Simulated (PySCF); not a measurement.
# C$_{7}$H$_{10}$Si: NMR shielding calculation

C$_{7}$H$_{10}$Si, computed with GIAO LDA/3-21G NMR shielding, non-relativistic, gas phase (PySCF 2.14.0).

The geometry comes from this level: GFN2-xTB. It belongs to a series of runs on one base structure; here: LDA/3-21G; guess huckel. Figures and captions count atoms from 1; the log counts them from 0 in places.

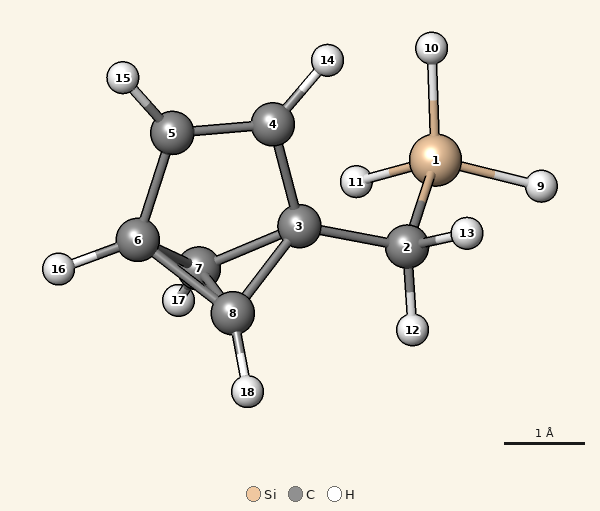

**Figure 1.** The structure (ball-and-stick view, seen at a tilt; atoms are numbered from 1 in the order of the input).

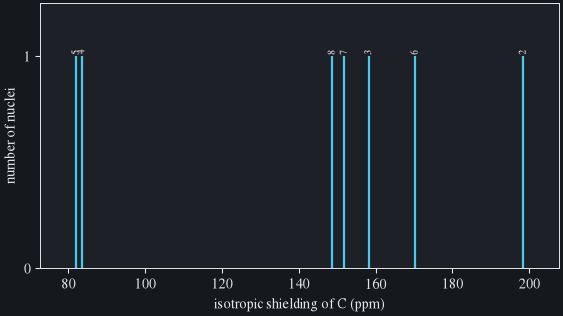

**Figure 2.** Isotropic shieldings of the carbon nuclei in this fixed geometry, labelled by atom number; shielding grows to the right, so chemical shift grows to the left. The least shielded is C5 (82.0 ppm), the most shielded C2 (198.4 ppm).

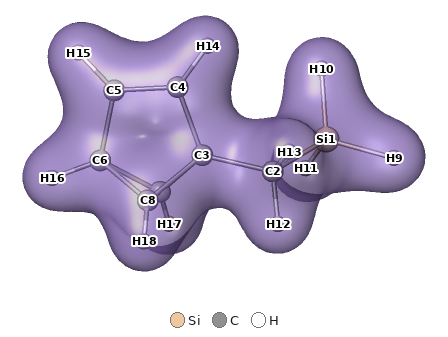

**Figure 3.** Isosurface of the total electron density at 0.2 e/Å³ (purple), seen at a tilt. At this value the surface is in one piece. On the grid the lowest density along these lines, outside the cores, is 2.2 e/Å³ (C–C, 1.33 Å), 0.65 e/Å³ (C–Si, 1.91 Å), 1.8 e/Å³ (C–H, 1.07 Å) and 1.6 e/Å³ (C–C, 1.46 Å).

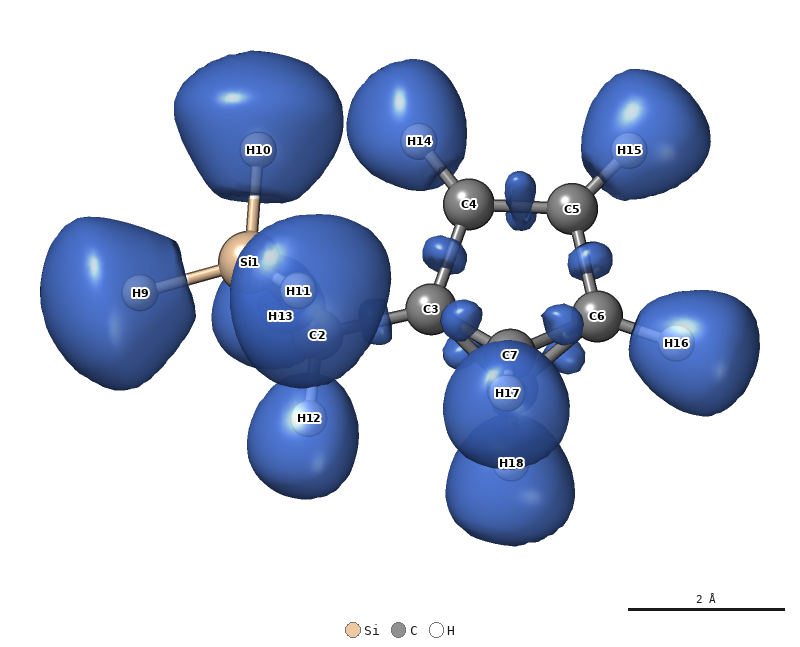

**Figure 4.** Isosurface of the electron localisation function at 0.85 (blue), seen at an oblique angle. Core shells and regions of very low density are left out. The ELF exceeds this value in nine regions between bonded C–C atoms (shared pairs), one region between bonded C–Si atoms (shared pairs) and ten regions around hydrogen nuclei. Values along the shortest contacts: C–C (1.33 Å): the ELF peaks at about 0.90 between the atoms (a multiple bond by its length, whose ELF region spreads away from the axis).

The input and output of the run follow.

### Input file
```
{"job": {"kind": "nmr", "xc": "LDA", "basis": "3-21G", "pop": false, "scf": {"guess": "huckel"}}, "charge": 0, "multiplicity": 1}
Si     2.573983     0.317901     0.315548
C      1.138254    -0.578129    -0.559834
C     -0.193477    -0.280263     0.065944
C     -0.552481    -0.766921     1.431647
C     -1.781243    -0.318317     1.670014
C     -2.168604     0.442150     0.450280
C     -0.917879     1.035456    -0.166196
C     -1.476947    -0.179527    -0.746525
H      3.821710    -0.028774    -0.369732
H      2.649147    -0.103544     1.714072
H      2.353106     1.763028     0.244569
H      1.111085    -0.279559    -1.609902
H      1.304502    -1.657593    -0.545203
H      0.092040    -1.363855     2.045934
H     -2.406291    -0.445747     2.531876
H     -3.128202     0.928216     0.356655
H     -0.644344     1.997968    -0.546128
H     -1.783119    -0.476175    -1.728486
```

The first line tells a small driver script what to run in PySCF; the rest is the geometry in Å.

Run as:
```bash
OMP_NUM_THREADS=1 python <driver script> task.json out
```

### Output
```
final grid: 144104 points
cycle   1  E = -552.9034411487  dE = -9.647e-01  |g| = 2.907e+00  |ddm| = 8.484e+00
cycle   2  E = -539.8550437300  dE =  1.305e+01  |g| = 5.699e+00  |ddm| = 2.346e+01
cycle   3  E = -549.9736849888  dE = -1.012e+01  |g| = 2.607e+00  |ddm| = 2.343e+01
cycle   4  E = -555.2911345740  dE = -5.317e+00  |g| = 6.218e-01  |ddm| = 6.435e+00
cycle   5  E = -555.1934420181  dE =  9.769e-02  |g| = 8.824e-01  |ddm| = 2.108e+00
cycle   6  E = -555.3966458671  dE = -2.032e-01  |g| = 2.253e-01  |ddm| = 1.309e+00
cycle   7  E = -555.4086836932  dE = -1.204e-02  |g| = 9.772e-02  |ddm| = 3.528e-01
cycle   8  E = -555.4112001109  dE = -2.516e-03  |g| = 2.084e-02  |ddm| = 1.445e-01
cycle   9  E = -555.4112952293  dE = -9.512e-05  |g| = 9.923e-03  |ddm| = 3.653e-02
cycle  10  E = -555.4113208328  dE = -2.560e-05  |g| = 2.713e-03  |ddm| = 1.599e-02
cycle  11  E = -555.4113229494  dE = -2.117e-06  |g| = 1.180e-03  |ddm| = 5.801e-03
cycle  12  E = -555.4113233003  dE = -3.509e-07  |g| = 2.673e-04  |ddm| = 2.176e-03
cycle  13  E = -555.4113233225  dE = -2.224e-08  |g| = 6.113e-05  |ddm| = 5.276e-04
cycle  14  E = -555.4113233229  dE = -3.886e-10  |g| = 4.987e-05  |ddm| = 1.492e-04
cycle  15  E = -555.4113233234  dE = -5.011e-10  |g| = 2.607e-05  |ddm| = 9.030e-05
converged SCF energy = -555.4113233234

GIAO shielding tensors (ppm)
atom      isotropic    diamagn.    paramagn.     s11        s22        s33       span
  0 Si     506.318     876.466    -370.148    480.794    494.932    543.228     62.434
  1 C      198.420     242.864     -44.444    184.156    191.268    219.835     35.679
  2 C      158.223     227.925     -69.701    129.387    136.599    208.683     79.296
  3 C       83.537     246.567    -163.029     -1.795     93.911    158.496    160.291
  4 C       82.021     255.130    -173.109     -5.961     88.915    163.110    169.071
  5 C      170.292     264.368     -94.076    145.264    151.059    214.552     69.288
  6 C      151.854     244.605     -92.751     50.616    189.508    215.437    164.821
  7 C      148.708     254.950    -106.242     45.359    185.048    215.717    170.358
  8 H       28.806      28.217       0.589     24.991     26.161     35.267     10.276
  9 H       28.715      28.020       0.696     24.808     27.558     33.780      8.972
 10 H       28.716      28.240       0.476     24.465     28.103     33.582      9.117
 11 H       32.114      29.460       2.653     25.805     31.981     38.555     12.750
 12 H       31.286      28.816       2.470     25.509     29.641     38.706     13.197
 13 H       26.727      28.621      -1.894     25.572     26.257     28.352      2.780
 14 H       26.577      31.074      -4.498     25.356     26.397     27.976      2.620
 15 H       31.152      36.126      -4.974     25.712     27.301     40.443     14.730
 16 H       28.682      31.035      -2.353     22.281     28.820     34.946     12.665
 17 H       28.680      33.477      -4.797     22.631     28.185     35.225     12.594
```

### Results in brief

| quantity | value |
| --- | --- |
| outcome | converged |
| total energy | −555.411323 hartree |
| HOMO | −4.99 eV |
| LUMO | −0.46 eV |
| dipole moment | 1.21 D |
| isotropic shielding, Si | 506.3 ppm |
| isotropic shielding, C | 82.0 to 198.4 ppm |
| isotropic shielding, H | 26.6 to 32.1 ppm |
| hardware | 1 CPU thread, shared host |
| wall time | 20 s |
| peak memory | 0.68 GiB |

Settings chosen away from the usual ones: LDA/3-21G; guess huckel.

Hardware used: one thread of Arm Neoverse V1. The machine was shared with other jobs.
